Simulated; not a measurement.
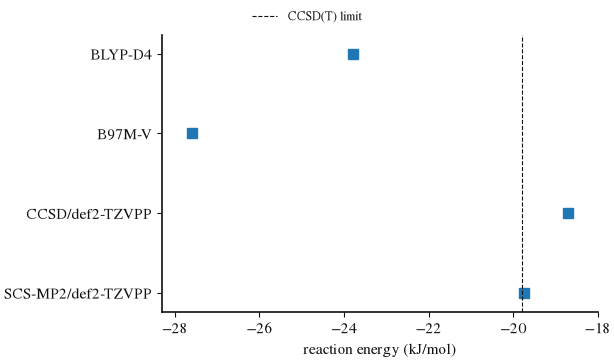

Electronic reaction energy of CH₅ClFNSn (C[NH][SnH]([F])[Cl]) + CH₄O (CO) → CH₄ClFOSn (C[O][SnH]([F])[Cl]) + CH₅N (CN) (SMILES in brackets) at several levels (functionals in def2-TZVPP unless a basis is named), isolated molecules at PBE0-D4 triple-zeta geometries, minima by their frequencies, no zero-point or thermal terms. The line is frozen-core CCSD(T) at the basis limit (MP2 extrapolated from triple and quadruple zeta, plus CCSD(T) less MP2 in a smaller set). The distance of CCSD/def2-TZVPP and SCS-MP2/def2-TZVPP to the limit includes basis error. Core potentials past Kr.

What range do the values span, the line included?

From −27.6 kJ/mol (B97M-V) to −18.7 kJ/mol (CCSD/def2-TZVPP).

Which level comes closest to the line (CCSD(T) limit), and which misses most?

Closest SCS-MP2/def2-TZVPP (−19.8 kJ/mol), against −19.8 kJ/mol; farthest B97M-V (−27.6 kJ/mol).

Caveats: outer-core shells are correlated without core-valence functions, which makes the correlated values less sure; spin-orbit coupling is left out, and with Sn it can shift these values; one conformer of each flexible molecule.
